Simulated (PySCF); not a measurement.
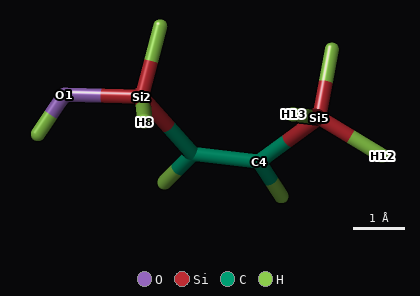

The input geometry (stick view, seen at a tilt; atoms are numbered from 1 in the order of the input).

# C2H8OSi2: excited-state calculation

- system: C2H8OSi2
- method: TDDFT HSE06/3-21G, vertical, gas phase, core orbitals frozen in the response (PySCF 2.14.0)

The geometry comes from this level: GFN2-xTB. It belongs to a series of runs on one base structure; here: HSE06/3-21G; 12 states; conv 1e-11.

### Output
```
final grid: 100456 points
cycle   1  E = -730.8069655325  dE = -5.303e-02  |g| = 7.049e-01  |ddm| = 3.232e+00
cycle   2  E = -730.6678366386  dE =  1.391e-01  |g| = 1.094e+00  |ddm| = 1.961e+00
cycle   3  E = -730.8984664665  dE = -2.306e-01  |g| = 1.002e-01  |ddm| = 1.461e+00
cycle   4  E = -730.9005188648  dE = -2.052e-03  |g| = 4.501e-02  |ddm| = 2.021e-01
cycle   5  E = -730.9010658220  dE = -5.470e-04  |g| = 9.238e-03  |ddm| = 6.500e-02
cycle   6  E = -730.9010843333  dE = -1.851e-05  |g| = 5.336e-03  |ddm| = 1.579e-02
cycle   7  E = -730.9010923111  dE = -7.978e-06  |g| = 3.983e-04  |ddm| = 5.633e-03
cycle   8  E = -730.9010923676  dE = -5.645e-08  |g| = 5.435e-05  |ddm| = 8.740e-04
cycle   9  E = -730.9010923687  dE = -1.087e-09  |g| = 1.250e-05  |ddm| = 1.023e-04
cycle  10  E = -730.9010923687  dE = -3.376e-11  |g| = 2.393e-06  |ddm| = 2.119e-05
cycle  11  E = -730.9010923687  dE = -6.708e-12  |g| = 4.556e-07  |ddm| = 4.508e-06
converged SCF energy = -730.9010923687

Static polarisability (au): isotropic 61.540, principal 45.504 57.834 81.282

Singlet excitations
state   eV       nm        f      main configurations
  1   5.8883    210.6   0.00740   H-1->L 0.48, H->L 0.45
  2   6.7097    184.8   0.07710   H-2->L 0.48, H->L 0.35, H-1->L 0.13
  3   7.0170    176.7   0.11965   H->L+1 0.56, H-2->L 0.14, H-1->L 0.12
  4   7.1711    172.9   0.09340   H->L+1 0.40, H-3->L 0.16, H-1->L 0.16
  5   7.2055    172.1   0.00414   H-1->L+1 0.79, H-3->L 0.16
  6   7.3617    168.4   0.08543   H-3->L 0.53, H-2->L 0.21, H-1->L+1 0.09
  7   7.8726    157.5   0.00667   H-2->L+1 0.90
  8   8.1058    153.0   0.00883   H-4->L 0.95
  9   8.4020    147.6   0.00159   H->L+2 0.58, H-1->L+2 0.31
 10   8.4938    146.0   0.07696   H-3->L+1 0.57, H-5->L 0.18, H->L+2 0.12
 11   8.6577    143.2   0.02698   H-5->L 0.66, H-3->L+1 0.13
 12   8.6894    142.7   0.02426   H-1->L+2 0.54, H->L+2 0.23, H-3->L+1 0.15

Triplet excitations (Tamm-Dancoff, eV): 4.1587 5.3584 6.5407 6.7391 6.9447
```

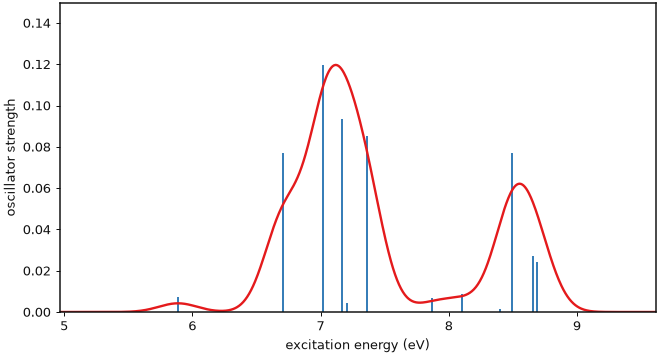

Computed excitations as sticks (degenerate states added up, dark ones marked on the axis), with a Gaussian envelope of 0.35 eV full width at half maximum, scaled to the tallest. Of the 12 states the lowest lies at 5.89 eV (f = 0.007); the strongest line is at 7.02 eV, or 177 nm (f = 0.120).

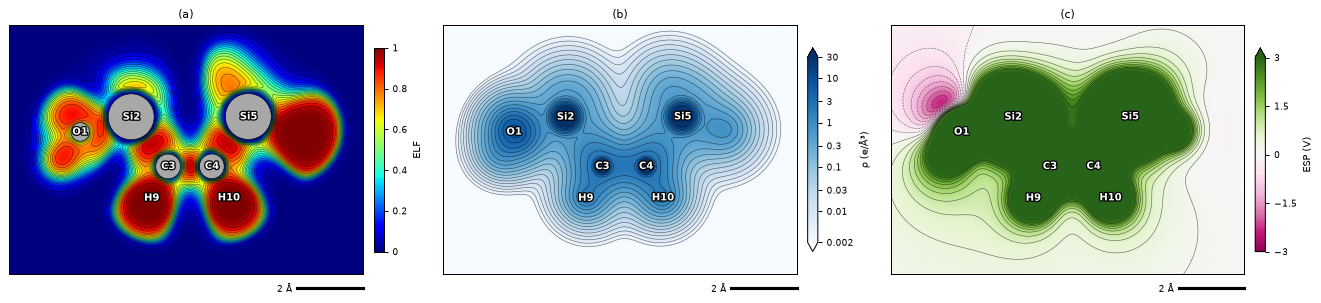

(a) electron localisation function; (b) electron density; (c) electrostatic potential on the plane of atoms Si2, C3 and H9. Grey discs, where drawn, cover atomic cores. C–C (1.33 Å): ρ is about 2.2 e/Å³ halfway; the ELF peaks at about 0.95 between the atoms (a multiple bond by its length, whose ELF region spreads away from the axis). Si–O (1.63 Å): ρ is about 0.98 e/Å³ halfway; the ELF peaks at about 0.85 between the atoms, which marks a shared but strongly polarised pair. C–Si (1.88 Å): ρ at the midpoint is about 0.83 e/Å³; the ELF peaks at about 0.95 between the atoms, as expected for localised, shared-pair bonding. C–H (1.09 Å): ρ at the midpoint is about 1.9 e/Å³; the ELF climbs to about 1 towards the hydrogen, as it does in any bond to H; a covalent bond by its length.

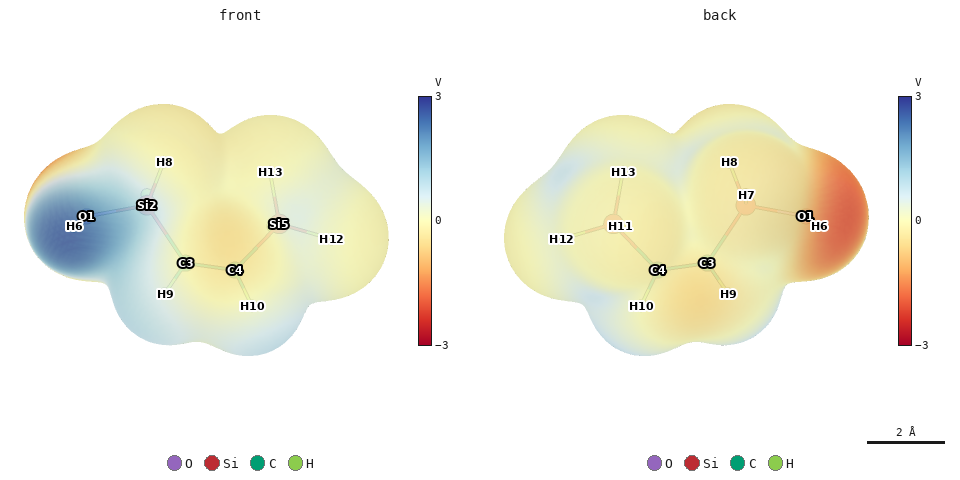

The electrostatic potential painted on the density surface at 0.001 e/bohr³, seen at a tilt and from behind; red is negative and blue positive. A positive charge is drawn to the negative regions and a negative charge to the positive ones. Its dipole moment is 2.07 D.

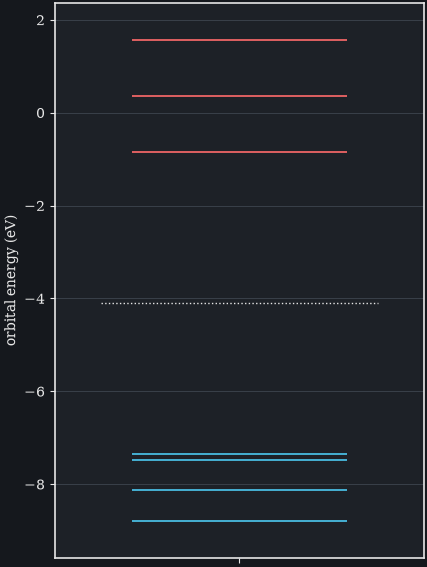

Orbital energies near the frontier; the dotted line parts filled from empty levels, and levels within 0.02 eV of each other stand side by side. Highest filled −7.36 eV, lowest empty −0.86 eV, 6.50 eV apart.

This output came from the following input.

### The input
```
{"job": {"kind": "uv", "xc": "HSE06", "basis": "3-21G", "nstates": 12, "ntriplets": 5, "tda": false, "scf": {"conv": 1e-11}}, "charge": 0, "multiplicity": 1}
O      2.955564    -0.404939    -0.535701
Si     1.413514    -0.661433    -0.075181
C      0.423076     0.934071    -0.232802
C     -0.894918     1.065399    -0.095469
Si    -2.117732    -0.309515     0.290899
H      3.504340     0.259143    -0.128648
H      1.009927    -1.686308    -1.027921
H      1.378296    -1.116489     1.320371
H      0.999900     1.826470    -0.472392
H     -1.327096     2.054569    -0.226501
H     -2.405813    -1.072952    -0.927324
H     -3.354471     0.317200     0.772090
H     -1.588977    -1.204730     1.320853
```

The first line tells a small driver script what to run in PySCF; the rest is the geometry in Å.

Run as:
```bash
OMP_NUM_THREADS=1 python <driver script> task.json out
```

### Results in brief

| quantity | value |
| --- | --- |
| outcome | converged |
| total energy | −730.901092 hartree |
| HOMO | −7.36 eV |
| LUMO | −0.86 eV |
| dipole moment | 2.07 D |
| mean polarisability | 61.54 a.u. |
| lowest singlet excitation | 5.89 eV |
| hardware | 1 CPU thread, shared host |
| wall time | 24 s |
| peak memory | 0.42 GiB |

### Remarks

Settings noted for this run: HSE06/3-21G; 12 states; conv 1e-11.

Hardware used: one thread of Intel Xeon Platinum 8488C. The machine was shared with other jobs.
